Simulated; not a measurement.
**Si5H10 (SMILES [SiH2]1[SiH2][SiH2][SiH2][SiH2]1) at B3LYP/6-31G(d) (spherical functions)**

What is the electronic atomisation energy of Si5H10 at B3LYP/6-31G* (spherical functions)? 

Program for the calculation: unnamed code.

37 further runs of the same task are left out: 6 that didn't finish, 31 set aside as unsound or not needed.

## 1. Starting point

Si5H10: 15 atoms, total charge 0, spin state singlet. As SMILES, `[SiH2]1[SiH2][SiH2][SiH2][SiH2]1`. Geometry: relaxed at PBE0-D4/def2-TZVP. This is one conformer, not always the lowest.

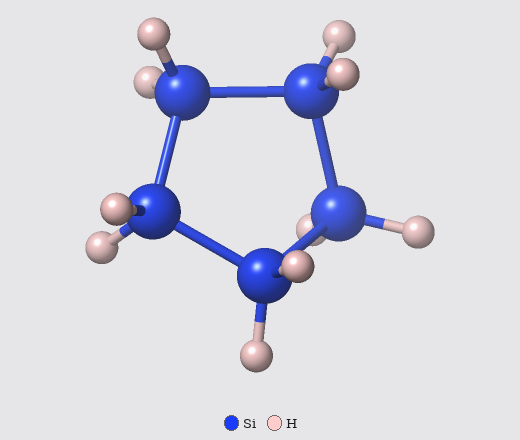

The structure, seen from a chosen angle (silicon blue, hydrogen pink).

## 2. A single-point energy at B3LYP/6-31G(d) (spherical functions)

File molecule.yaml:

```yaml
crystal:
  periodic: [false, false, false]
  atoms:
    - {symbol: Si, position_ang: [-1.084060, 1.459050, 0.707660]}
    - {symbol: Si, position_ang: [-0.059090, -0.250640, 1.935200]}
    - {symbol: Si, position_ang: [1.685310, -0.847370, 0.493250]}
    - {symbol: Si, position_ang: [0.606660, -0.977730, -1.585910]}
    - {symbol: Si, position_ang: [-1.132210, 0.611030, -1.483210]}
    - {symbol: H, position_ang: [-0.194180, 2.654660, 0.740620]}
    - {symbol: H, position_ang: [-2.428560, 1.852980, 1.210560]}
    - {symbol: H, position_ang: [0.385250, 0.161940, 3.294480]}
    - {symbol: H, position_ang: [-1.000910, -1.399120, 2.063570]}
    - {symbol: H, position_ang: [2.395090, -2.100510, 0.869400]}
    - {symbol: H, position_ang: [2.671440, 0.270290, 0.461680]}
    - {symbol: H, position_ang: [0.014450, -2.335600, -1.746080]}
    - {symbol: H, position_ang: [1.530020, -0.729740, -2.727130]}
    - {symbol: H, position_ang: [-0.952370, 1.690690, -2.492650]}
    - {symbol: H, position_ang: [-2.436840, -0.059940, -1.741430]}
basis:
  gaussian:
    orbitals: 6-31G_st_-spherical.json
hamiltonian:
  xc: {name: B3LYP}
accuracy: high
output: {orbitals: {seedname: orbitals}}
```

The basis set 6-31G* is read from a file made from the Basis Set Exchange's data (not shown).

On the command line:

```console
$ dft run molecule.yaml --threads 1 --pin off --max-ram 3480MiB --events-out events.jsonl --progress --plain --runs-dir runs
```

The log of the run:

```text
Warning: RAYON_NUM_THREADS=1 ignored (pool sized by the plan → 1); use --threads N
Functional definition: B3LYP
  name "B3LYP"
  parameter a0 = 0.2
  parameter ax = 0.72
  parameter ac = 0.81
  exchange = (1 - a0 - ax)*slater_x + ax*b88_x + a0*exact_x
  correlation = (1 - ac)*vwn_rpa_c + ac*lyp_c
2595 factors; integrals over basis functions are off by at most 5.3e-9 eV
mean field evaluation 1: about -39550.2518 eV, gradient 1.3e1 eV
mean field evaluation 2: about -39550.8537 eV, gradient 7.5e0 eV
mean field evaluation 4: about -39551.0792 eV, gradient 3.3e-1 eV
mean field evaluation 8: about -39551.3224 eV, gradient 1.8e-2 eV
mean field evaluation 16: about -39551.3224 eV, gradient 1.8e-6 eV
mean field -39551.32240249 eV, -1453.4842894424 hartree, gradient 3.3e-8 eV, S^2 0.000000; 0 other end points of the search recorded, 0 dependent functions left out
reference -39551.32246136 eV, -1453.4842916057 hartree; 40, 40 occupied and 70, 70 virtual orbitals, 2595 factors
Total energy: -39551.32246136 eV, -1453.4842916057 hartree
```

Run time: 23 s. Hardware: 1 thread of Arm Neoverse V2, shared host; peak memory 0.53 GiB.

## 3. The H atom, same level

File in.yaml:

```yaml
crystal:
  periodic: [false, false, false]
  atoms:
    - {symbol: H, position_ang: [0.000000, 0.000000, 0.000000]}
basis:
  gaussian: {orbitals: "6-31G*"}
total_charge: 0
magnetization: {spin_polarized: true, initial_magnetization: 1}
hamiltonian: {xc: {name: B3LYP}}
accuracy: high
```

Run the same way, it converges to -0.50027 Eh (log not shown).

## 4. The Si atom, same level

File molecule.yaml:

```yaml
crystal:
  periodic: [false, false, false]
  atoms:
    - {symbol: Si, position_ang: [0.000000, 0.000000, 0.000000]}
basis:
  gaussian:
    orbitals: 6-31G_st_-spherical.json
total_charge: 0
magnetization:
  spin_polarized: true
  initial_magnetization: 2
hamiltonian:
  xc: {name: B3LYP}
accuracy: high
```

The basis set 6-31G* is read from a file made from the Basis Set Exchange's data (not shown).

Run the same way, it converges to -289.36979 Eh (log not shown).

## 5. Results

Level: B3LYP/6-31G* (spherical functions).

```
                     quantity           value
       molecule: total energy  -1453.48429 Eh
        molecule: HOMO energy        -7.35 eV
        molecule: LUMO energy        -0.70 eV
      molecule: HOMO–LUMO gap         6.65 eV
         H atom: total energy     -0.50027 Eh
                 H atom: ⟨S²⟩           0.750
        Si atom: total energy   -289.36979 Eh
                Si atom: ⟨S²⟩           2.002
electronic atomisation energy       44.425 eV
```

**Reading.** Taking the molecule apart into free atoms costs 44.43 eV (4286 kJ/mol), before zero-point energy and without spin-orbit coupling.
